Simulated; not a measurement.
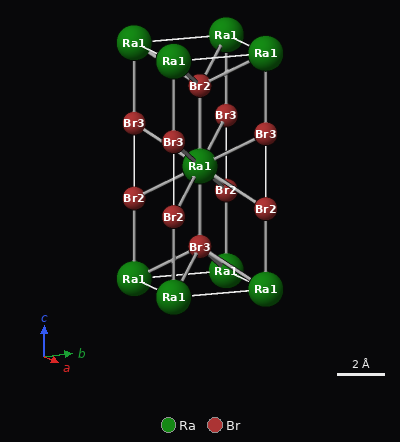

Figure 1. The starting structure (ball-and-stick view of the cell 2 times as large as that of the calculation, set on its symmetry axes, seen slightly off an axis; atoms are numbered from 1 in the order of the input).

Run report: RaBr2, geometry relaxation

RaBr2 (I4/mmm, 3 atoms in the cell), computed with DFT PBEsol, scalar-relativistic, plane waves, PAW, no spin polarisation.

The structure was built on a prototype by a generator; it need not be a known phase. It belongs to a series of runs on one base structure; here: volume 32.571 Å³/atom. Figures and captions count atoms from 1; the log counts them from 0 in places.

### The input
```yaml
crystal:
  lattice:
    - [-2.166225108, 2.166225108, 5.2057242281]
    - [2.166225108, -2.166225108, 5.2057242281]
    - [2.166225108, 2.166225108, -5.2057242281]
  atoms:
    - { symbol: Ra, position: [0.0, 0.0, 0.0] }
    - { symbol: Br, position: [0.3410676721, 0.3410676721, 0.0] }
    - { symbol: Br, position: [0.6589323279, 0.6589323279, 0.0] }
basis:
  ecutwfc: 600
  ecutrho_ratio: 5
kpoints:
  mp_grid: { grid: [8, 8, 8] }
hamiltonian:
  xc: pbesol
scf:
  occupations: { method: gaussian, width: 0.05 }
output:
  forces: true
  stress: true
  eigenvalues: true
relax:
  f_tol: 0.01
  max_steps: 40
  cell: { stress_tol: 0.1, fix: [volume] }
```

Hardware: 4 threads of Intel Xeon (Sapphire Rapids), 192 GiB of memory available, shared host.

Run as:
```bash
dft run input.yaml --threads 4 --pin off --max-ram 4096MiB --backend cpu --events-out ev --progress --plain --runs-dir out
```

### What the program printed
```
Engine: dft, x86_64-unknown-linux-gnu
Pseudopotentials: kind: paw
Pseudopotential: Ra, paw, valence charge 20, recommended cutoff 540 eV (normal), Ra.paw
Pseudopotential: Br, paw, valence charge 7, recommended cutoff 420 eV (normal), Br.paw
Functional definition: PBEsol
  exchange = pbesol_x
  correlation = pbesol_c
Crystal: 3 atoms, lattice volume = 97.712 Å³
Basis set: ecut = 600 eV, 3253 PW (Γ), exchange–correlation on 108×108×108 points (8 copies of the dense FFT grid, shifted against one another)
Bands: 21, of which v1, the nominal top of the filled ones, is band 17 counted from 1 (16 counted from 0)
Symmetry: 16 space group operations
Space group: I4/mmm (ITA 139), of the structure as read, at distance tolerance 4.6e-5 Å
k-points: 59 of 512
Non-local potential: Ra, projectors of the file, l = 0: 3, l = 1: 3, l = 2: 3, l = 3: 3
Non-local potential: Br, projectors of the file, l = 0: 2, l = 1: 2, l = 2: 2
PAW form: soft (Blöchl's): semilocal exchange-correlation on the pseudo side does not see the compensation charge
PAW frozen core: Ra, regenerated for the run's functional, and the local potential with it (the file was generated under x = pbe(κ = 0.804, μ = 0.2195149727645171), c = pbe(β = 0.06672455060314922))
PAW frozen core: Br, regenerated for the run's functional, and the local potential with it (the file was generated under x = pbe(κ = 0.804, μ = 0.2195149727645171), c = pbe(β = 0.06672455060314922))
PAW one-centre angular grid: Ra, 590 points (default); XC on 64 Gauss nodes
PAW one-centre angular grid: Br, 110 points (default); XC on 64 Gauss nodes
Initial density: superposition of atomic densities (chi_scale 0.1, normalization cell, long waves kept (reshape's long-wave potential 0.00 eV rms))
Initial wavefunctions: pseudopotential atomic-orbital guess
Functional: x = pbesol(κ = 0.804, μ = 0.12345679012345678), c = pbesol(β = 0.046)
SCF iter   1: F=—  HF=-20667.161974 eV  |F-HF|=—  |Δ(HF+E_count)|=         —  Δρ=5.18e-2  dr2=7.58e0  ethr=3.10e-3  ⟨swp⟩=9.1  Hψ=8178  notcnv=0
preconditioner: auto → none  [insulator: Δε(μ)=0.442 eV  Ē_g=10.722 eV  σ=0.050 eV  W_gap=1.00  n_scr=14 (ndim 8)  ℏωp=17.6 eV  f_vac=0.000  D(μ)=0.00/eV (n_scr^D=0)  ε∞_Penn≈3.7]
SCF iter   2: F=—  HF=-20664.798033 eV  |F-HF|=—  |Δ(HF+E_count)|=    2.36e0  Δρ=2.23e-2  dr2=9.48e-1  ethr=3.10e-3  ⟨swp⟩=5.4  Hψ=3925  notcnv=0
SCF iter   3: F=—  HF=-20664.492504 eV  |F-HF|=—  |Δ(HF+E_count)|=   3.06e-1  Δρ=6.64e-3  dr2=3.92e-2  ethr=2.79e-3  ⟨swp⟩=3.6  Hψ=2208  notcnv=0
SCF iter   4: F=—  HF=-20664.489254 eV  |F-HF|=—  |Δ(HF+E_count)|=   3.25e-3  Δρ=1.84e-3  dr2=2.78e-3  ethr=1.15e-4  ⟨swp⟩=2.4  Hψ=2461  notcnv=0
SCF iter   5: F=—  HF=-20664.489604 eV  |F-HF|=—  |Δ(HF+E_count)|=   3.51e-4  Δρ=5.17e-4  dr2=1.96e-4  ethr=8.17e-6  ⟨swp⟩=2.1  Hψ=1815  notcnv=0
SCF iter   6: F=—  HF=-20664.489714 eV  |F-HF|=—  |Δ(HF+E_count)|=   1.09e-4  Δρ=1.40e-4  dr2=1.63e-5  ethr=5.75e-7  ⟨swp⟩=2.0  Hψ=1918  notcnv=0
SCF iter   7: F=—  HF=-20664.489814 eV  |F-HF|=—  |Δ(HF+E_count)|=   1.00e-4  Δρ=1.57e-5  dr2=2.77e-7  ethr=4.79e-8  ⟨swp⟩=2.0  Hψ=1779  notcnv=0
SCF iter   8: F=-20664.489814 eV  HF=-20664.489814 eV  |F-HF|=1.31e-9  |Δ(HF+E_count)|=   8.70e-8  Δρ=2.68e-6  dr2=1.88e-9  ethr=2.94e-10  ⟨swp⟩=9.9  Hψ=8350  notcnv=0
SCF 1 converged in 8 iterations: F = -20664.489814 eV  dr2 = 1.88e-9
  greatest PAW one-centre occupation: 0.994 electrons in one spin orbital (limit 2), on the Ra atom at site 0 (counted from 0), in its partial waves of l = 2
relax step   1: F+E_penalty+E_count = -20664.48981385 eV  Δ(F+E_penalty+E_count) = +0.000e0 eV  max|allowed force component| = 1.841e-3 eV/Å  Δτ_max = 0.0000 Å  P = -0.000 GPa  Ω = 97.712 Å³  fix = [volume]  reactions: volume -0.000 GPa  (8 SCF iters, dr2 threshold 1.00e-7 eV, accepted)
Initial density: handed on by an earlier stage of this run
Initial wavefunctions: pseudopotential atomic-orbital guess (no wavefunctions were taken with the density)
iter 1 solved again at ethr=1.02e-6 eV; its pass at ethr=3.10e-3 eV (dr2=3.48e-4 eV) is discarded
SCF iter   1: F=—  HF=-20664.489715 eV  |F-HF|=—  |Δ(HF+E_count)|=         —  Δρ=2.67e-6  dr2=2.59e-9  ethr=1.02e-6  ⟨swp⟩=3.4  Hψ=10574  notcnv=0
eigensolver tolerance schedule: the retry pair's looser diagonalisation over-reported the residual by 134066.53 of it (diagonalisation noise at an unbounded share of the residual, at the tolerance the schedule requests for it); recorded, not acted on — ethr = c·dr2/N_el stays at c = 1.0e-1
preconditioner: auto → none  [insulator: Δε(μ)=2.549 eV  Ē_g=11.522 eV  σ=0.050 eV  W_gap=1.00  n_scr=14 (ndim 8)  ℏωp=17.6 eV  f_vac=0.000  D(μ)=0.00/eV (n_scr^D=0)  ε∞_Penn≈3.3]
SCF iter   2: F=—  HF=-20664.489814 eV  |F-HF|=—  |Δ(HF+E_count)|=   9.93e-5  Δρ=1.69e-6  dr2=1.54e-9  ethr=7.63e-12  ⟨swp⟩=5.2  Hψ=4649  notcnv=0
SCF iter   3: F=—  HF=-20664.489814 eV  |F-HF|=—  |Δ(HF+E_count)|=  1.09e-11  Δρ=9.32e-7  dr2=2.21e-10  ethr=4.54e-12  ⟨swp⟩=2.0  Hψ=1685  notcnv=0
SCF iter   4: F=-20664.489814 eV  HF=-20664.489814 eV  |F-HF|=1.46e-11  |Δ(HF+E_count)|=  2.69e-10  Δρ=1.59e-7  dr2=2.96e-11  ethr=1.00e-12  ⟨swp⟩=7.0  Hψ=6394  notcnv=0
SCF 2 converged in 4 iterations: F = -20664.489814 eV  dr2 = 2.96e-11
relax step   2: F+E_penalty+E_count = -20664.48981385 eV  Δ(F+E_penalty+E_count) = -4.511e-10 eV  max|allowed force component| = 1.843e-3 eV/Å  Δτ_max = 0.0000 Å  P = -0.000 GPa  Ω = 97.712 Å³  fix = [volume]  reactions: volume -0.000 GPa  stress off target by 8.18e-2 GPa on what of the cell is left free  SCF on the basis re-selected at this cell (its energy is not comparable with the rows above)  (4 SCF iters)
```

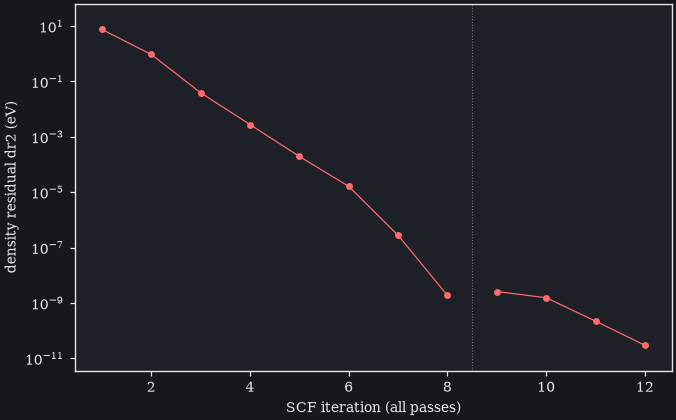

Figure 2. Convergence of the self-consistent field: density residual dr2 against the SCF iteration. The dotted lines part the SCF passes of the relaxation: geometry steps, rejected trials and re-solves on a re-selected basis. The passes take 8 and 4 iterations.

```
basis re-selected at this cell: Δ(F+E_penalty+E_count) = -4.511e-10 eV, ΔP = -0.000 GPa vs the last step (what re-selecting the basis moved, of the pressure what is left beyond the Pulay correction that the steps carried, after the strain that the cell walked since its last selection, with what the two solves' SCF thresholds leave and, on support functions, any second-order correction that the steps lacked; it is no measure of the basis error at this ecutwfc). This SCF's stress stands 8.18e-2 GPa from its target on what of the cell is left free (relax.cell.stress_tol is 1.00e-1 GPa) and its largest allowed force component is 1.84e-3 eV/Å (relax.f_tol is 1.00e-2 eV/Å): within both
SCF converged after 4 iterations
Free energy (F): -20664.489814 eV
Harris-Foulkes:  -20664.489814 eV  (|F-HF|=1.46e-11)
Internal energy: -20664.489814 eV  (E = F + TS)
E sigma→0 (E₀):  -20664.489814 eV
Fermi energy:    7.912094 eV
--- Per-component energies (eV) ---
  E_band       = -587.203770
  E_kinetic    = 593.483422
  E_local      = -3502.530553  (includes V_loc(G=0)·N_el)
  E_nonlocal   = 629.409135
  E_hartree    = 1271.862498
  E_xc         = -1118.697851
  E_vxc        = -405.633203  (∫ρ·V_xc dr)
  E_paw        = -15665.691039  (= ΣΔE_a)
  E_vpaw       = -445.657990  (= ΣTr[D̂ρ^β])
  E_aug_tail   = 0.000230  (compensation charges beyond the density's cutoff)
  E_ewald      = -2872.728410
  E_core_change = 0.402755  (= ΣΔE_core)
  E_smearing   = -0.000000  (= −TS)
  E_closure    = 0.000000  (closes the sum)
  Σ components = -20664.489814   (vs F -20664.489814, Δ=0.00e0)
--- Forces (eV/Å), atoms counted from 1 ---
  atom   1  Ra     0.00000000     0.00000000    -0.00000000
  atom   2  Br     0.00000000     0.00000000    -0.00184268
  atom   3  Br     0.00000000    -0.00000000     0.00184268
  max |Σ_I F_I| component: 4.34e-19 eV/Å
--- Stress (GPa, compression-positive) ---
        0.040897       0.000000       0.000000
        0.000000       0.040897      -0.000000
        0.000000       0.000000      -0.081858
  P = ⅓ Tr σ = -0.0000 GPa (-0.000 kbar)
--- Band table (eV; the first three rows and the last of 59) ---
  k-point 0: bands = ["-55.6817", "-55.6750", "-55.6591", "-55.6591", "-55.6542", "-21.7173", "-7.2100", "-6.3408", "-3.3718", "-3.2907", "-3.2907", "3.3959", "4.8037", "4.8037", "5.9756", "5.9756", "6.6377", "9.5277", "10.0475", "12.4763", "13.2540"]
  k-point 1: bands = ["-55.6817", "-55.6750", "-55.6591", "-55.6591", "-55.6542", "-21.7108", "-7.1969", "-6.3515", "-3.4029", "-3.3705", "-3.2767", "3.5615", "4.5973", "5.0464", "5.2653", "5.9150", "6.5964", "10.0838", "10.8746", "12.9282", "13.1026"]
  k-point 2: bands = ["-55.6816", "-55.6750", "-55.6591", "-55.6591", "-55.6542", "-21.6955", "-7.1161", "-6.3995", "-3.5559", "-3.4106", "-3.3580", "3.5366", "4.1660", "4.8097", "5.3704", "5.8474", "6.5943", "11.5080", "11.6921", "12.0733", "12.2088"]
  k-point 58: bands = ["-55.6817", "-55.6750", "-55.6591", "-55.6591", "-55.6542", "-21.7157", "-7.1111", "-6.6646", "-3.3109", "-3.3109", "-3.0227", "4.1267", "4.9371", "4.9371", "5.5351", "6.1076", "6.1076", "9.1864", "11.0872", "11.9847", "13.5155"]
--- Relaxed structure (1 steps of the walk, 1 accepted, 1 SCFs on fresh bases) ---
  F+E_penalty+E_count = -20664.48981385 eV   max|allowed force component| = 1.843e-3 eV/Å   (the final SCF, on the basis selected at the relaxed cell)
  cell:  # Å, volume = 97.7121 Å³
    - [-2.166225108, 2.166225108, 5.2057242281]
    - [2.166225108, -2.166225108, 5.2057242281]
    - [2.166225108, 2.166225108, -5.2057242281]
  atoms:
    - { symbol: Ra, position: [0.0, 0.0, 0.0] }
    - { symbol: Br, position: [0.3410676721, 0.3410676721, 0.0] }
    - { symbol: Br, position: [0.6589323278999999, 0.6589323278999999, 0.0] }
```

### Trajectory as extended XYZ (Å, eV, eV/Å), 2 frames, from step=1 to step=2
```
3
Lattice="-2.1662 2.1662 5.2057 2.1662 -2.1662 5.2057 2.1662 2.1662 -5.2057" Properties=species:S:1:pos:R:3:forces:R:3 step=1 energy=-20664.48981 pressure_GPa=-0.00
Ra    0.0000    0.0000    0.0000    0.0000   0.0000   0.0000
Br    0.0000    0.0000    3.5510    0.0000   0.0000  -0.0018
Br    0.0000    0.0000    6.8604    0.0000   0.0000   0.0018
3
Lattice="-2.1662 2.1662 5.2057 2.1662 -2.1662 5.2057 2.1662 2.1662 -5.2057" Properties=species:S:1:pos:R:3:forces:R:3 step=2 energy=-20664.48981 pressure_GPa=-0.00
Ra    0.0000    0.0000    0.0000    0.0000   0.0000   0.0000
Br    0.0000    0.0000    3.5510    0.0000   0.0000  -0.0018
Br    0.0000    0.0000    6.8604    0.0000   0.0000   0.0018
```

### Summary

- outcome: converged
- space group (tolerance 0.01 Å): I4/mmm (139)
- electrons treated: 34
- free energy: −20664.4898 eV
- Fermi energy: 7.912 eV
- gap on the k-point mesh: 2.55 eV
- pressure: 0.00 GPa
- final volume: 97.71 Å³
- largest force (length of the vector) at the end: 0.002 eV/Å
- final cell: a = 6.040 Å, b = 6.040 Å, c = 6.040 Å, α = 137.97°, β = 137.97°, γ = 60.95°
- wall time: 8.2 s (CPU time 29 s)
- peak memory: 0.79 GiB

### Notes

Spin–orbit coupling is left out, which matters for Ra.
